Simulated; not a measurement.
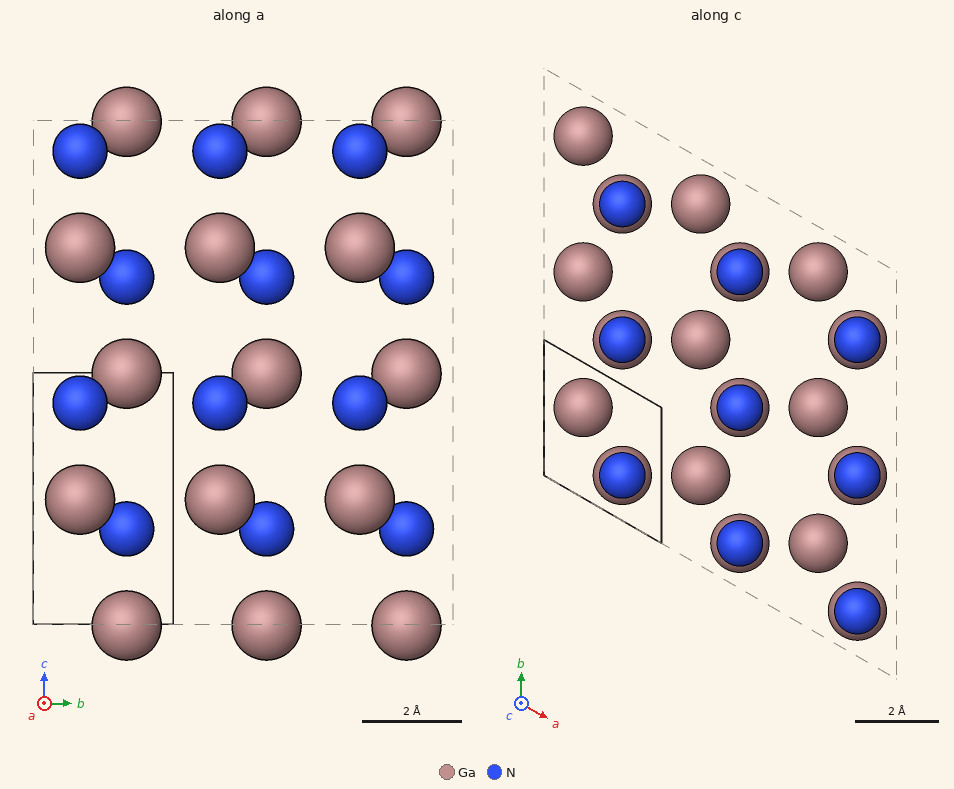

Crystal structure, spheres-only style, seen along the a axis and along the c axis. Solid lines give the conventional unit cell, repeated here 3×3×2 times.

GaN, space group P6_3mc (No. 186), a = 3.28 Å, b = 3.28 Å, c = 5.11 Å, α = 90.00°, β = 90.00°, γ = 120.00°.

Theory: DFT, r2SCAN, plane waves, PAW. Numerical settings: plane waves to 500 eV, a 9×9×4 k-point grid, no spin polarisation.

What is the electronic character?

A semiconductor at this level, with a gap of 1.96 eV, direct.

What is the electronic dielectric constant?

ε∞ averages 5.6.

The structure was taken from a structure type filled with these elements by a generator (whether the compound takes this form wasn't checked). The cell was then strained or its atoms displaced on purpose. It was run through an electronic-structure code as a DFT input.

Time and hardware: the run behind this (4 atoms in its input) took 1.9 min of wall time on 2 threads of AMD EPYC 7R13 (Zen 3), with a peak memory of 1.6 GiB. The host was shared, and the program was a development build.
